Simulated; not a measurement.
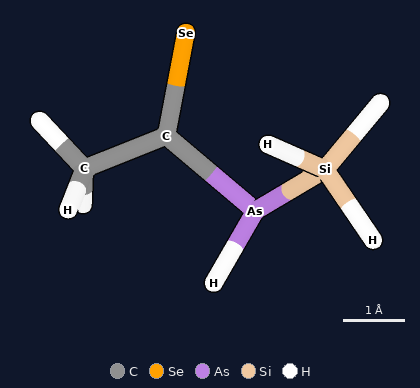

The input geometry (stick view, seen at a tilt).

# Single-point calculation of C2H7AsSeSi

C2H7AsSeSi, SMILES CC(=[Se])[AsH][SiH3], set up with RKS PBE-QIDH/STO-3G.

The geometry comes from this level: PBE0-D4/def2-TZVP.

## Input file
```yaml
crystal:
  periodic: [false, false, false]
  atoms:
    - {symbol: C, position_ang: [-1.580871, -1.160328, 0.933404]}
    - {symbol: C, position_ang: [-0.168800, -0.860715, 0.574037]}
    - {symbol: Se, position_ang: [0.973504, -2.090996, 0.022210]}
    - {symbol: As, position_ang: [0.443530, 0.955575, 0.879860]}
    - {symbol: Si, position_ang: [1.577432, 1.220573, -1.175087]}
    - {symbol: H, position_ang: [-1.814543, -0.778912, 1.933447]}
    - {symbol: H, position_ang: [-2.251704, -0.638174, 0.241118]}
    - {symbol: H, position_ang: [-1.786873, -2.229662, 0.891755]}
    - {symbol: H, position_ang: [-0.837191, 1.664219, 0.448567]}
    - {symbol: H, position_ang: [1.590110, 2.681976, -1.460730]}
    - {symbol: H, position_ang: [0.884599, 0.492193, -2.265691]}
    - {symbol: H, position_ang: [2.970807, 0.744261, -1.022881]}
basis:
  gaussian: {orbitals: STO-3G}
hamiltonian: {xc: {name: PBE-QIDH}}
smearing: {width: 0.1}
```

Hardware: 4 threads of AMD EPYC, 15 GiB of memory available, shared host.

Launched with:
```bash
dft run in.yaml --threads 4 --pin off --events-out ev --progress --plain --max-ram 10444MiB
```

## What the program printed
```
Error: YAML parse error: error: line 19 column 1: unknown field `smearing`, expected one of crystal, accuracy, basis, kpoints, hamiltonian, magnetization, projection, total_charge, correlation, batch, efield, external_charges, scf, relax, neb, saddle, md, ramp, phonons, dielectric, real_time, elastic, magnetic_configurations, gw, evaluate, workflow, output, checkpoint, execution
  --> <input>:19:1
   |
17 |   gaussian: {orbitals: STO-3G}
18 | hamiltonian: {xc: {name: PBE-QIDH}}
19 | smearing: {width: 0.1}
   | ^ unknown field `smearing`, expected one of crystal, accuracy, basis, kpoints, hamiltonian, magnetization, projection, total_charge, correlation, batch, efield, external_charges, scf, relax, neb, saddle, md, ramp, phonons, dielectric, real_time, elastic, magnetic_configurations, gw, evaluate, workflow, output, checkpoint, execution
```

## What the run reported

- outcome: refused by the program

This input holds a deliberate fault: key. The program refused the input: “YAML parse error: error: line 19 column 1: unknown field `smearing`, expected one of crystal, accuracy, basis, kpoints, hamiltonian, magnetization, projection, total_charge, correlation, batch, efield, external_charges, scf, relax, neb, saddle, md, ramp, phonons, dielectric, real_time, elastic, …”

Run time: the run behind this (12 atoms in its input) lasted 0.05 s of wall time on 4 threads of AMD EPYC 9R45. The machine was shared, and the program was a development build.
